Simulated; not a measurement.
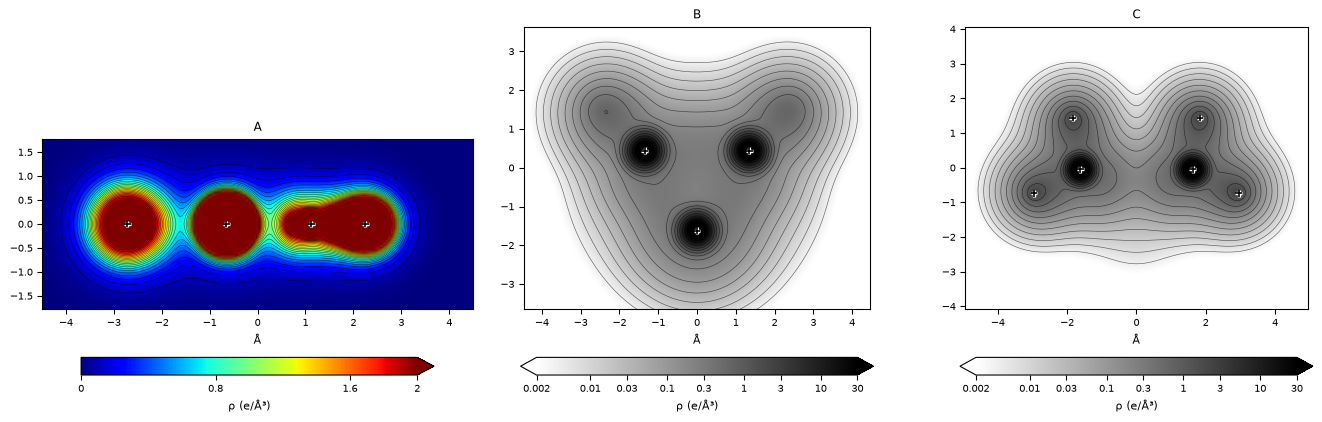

The electron density of 3 systems, each on a plane through atoms (crosses mark nuclei in the plane).

These are results of RKS PBE0-D4/def2-TZVP, not measurements.

System 1: CClCuO, a plane that holds the molecular axis. Geometry: r2SCAN-D4/def2-TZVP; not at a stationary point (largest force 1.6 eV/Å).

```xyz
4

Cu   -0.0042    0.0019   -0.6537
C     0.0070   -0.0030    1.1180
O     0.0142   -0.0062    2.2515
Cl   -0.0170    0.0073   -2.7158
```

System 2: H8Si4, the plane of atoms H5, Si4 and H10. Geometry: r2SCAN-D4/def2-SVP.

| atom | x (Å) | y (Å) | z (Å) |
| --- | --- | --- | --- |
| Si | -1.1132 | -1.2163 | 0.0629 |
| Si | 1.3716 | 0.8695 | 0.2929 |
| Si | 0.6036 | -0.5616 | -1.4278 |
| Si | -0.8616 | 0.9080 | 1.0739 |
| H | -1.1433 | 1.0819 | 2.5320 |
| H | 1.5195 | -1.5889 | -2.0127 |
| H | 2.2195 | 0.0855 | 1.2484 |
| H | -0.5876 | -2.2721 | 0.9878 |
| H | 2.0653 | 2.1485 | -0.0518 |
| H | -1.6405 | 1.9227 | 0.2927 |
| H | 0.0120 | 0.2631 | -2.5305 |
| H | -2.4453 | -1.6403 | -0.4679 |

System 3: Al3H3, the plane of atoms Al1, Al2 and Al3. Geometry: PBE-D4/def2-TZVP.

```yaml
atoms:
  - { symbol: Al, position_ang: [0.5680, 1.2693, 0.1428] }
  - { symbol: Al, position_ang: [-1.1073, 0.3055, 1.6743] }
  - { symbol: Al, position_ang: [0.0413, -1.3700, 0.2756] }
  - { symbol: H, position_ang: [-0.9743, 0.1807, -0.3159] }
  - { symbol: H, position_ang: [1.2123, 2.1997, -1.0103] }
  - { symbol: H, position_ang: [0.2600, -2.5853, -0.7665] }
```

**Match each panel to its system.**

Panel A is system 1, CClCuO: the plane holds Cu, C, O and Cl. C–O (1.13 Å): ρ at the midpoint is about 4.1 e/Å³. Panel B is system 3, Al3H3: the plane holds Al. Al–Al (2.47 Å): the density is about 0.31 e/Å³ at the midpoint. Panel C is system 2, H8Si4: the plane holds Si and H. Si–H (1.50 Å): ρ is about 0.78 e/Å³ halfway.

Cost: 3 timed runs behind this (PBE0-D4/def2-TZVP single point; inputs of 4 to 12 atoms) needed 1.4 to 2.9 s of wall time each, on 4 threads of Arm Neoverse V1 or Arm Neoverse V2. Launch command: `dft run in.yaml --threads 4 --pin off --events-out ev --progress --plain --max-ram 3916MiB`. The hosts were shared, and the program was a development build.
